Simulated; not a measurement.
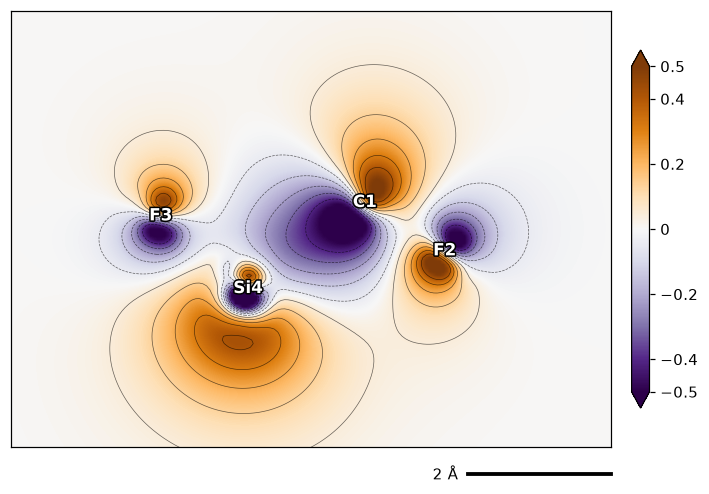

Figure. CH$_{2}$F$_{2}$Si (charge +1, doublet). The LUMO (β) on the plane of atoms C1, Si4 and F3 (values in Å⁻³ᐟ²; the overall sign is arbitrary).

Geometry: PBE0-D3(BJ)/def2-SVP.

These are results of an electronic-structure code, isolated molecule in a Gaussian basis; Kohn-Sham density functional theory, functional PBE0, not measurements.

```yaml
atoms:
  - { symbol: C, position_ang: [-1.1254, 0.5200, -0.1583] }
  - { symbol: F, position_ang: [-2.3746, 0.7882, 0.1362] }
  - { symbol: F, position_ang: [1.2105, -0.9169, 0.6304] }
  - { symbol: Si, position_ang: [-0.2670, -0.7376, 1.1756] }
  - { symbol: H, position_ang: [-0.4493, 1.3963, -0.0826] }
  - { symbol: H, position_ang: [-1.0007, -0.0568, -1.0978] }
```

Question: Describe this orbital and give its energy.

Answer: By Hirshfeld shares it lies mainly on Si4 (about 55 %), C1 (about 25 %) and F2 (about 5 %). Its energy is −10.80 eV.

The run behind this (6 atoms in its input) took 25 s (wall time) on one thread of AMD EPYC (Zen 3). Command: `dft run input.yaml --threads 1 --pin off --max-ram 2610MiB --events-out events.jsonl --progress --plain --runs-dir runs`. The host was shared, and the program was a development build.
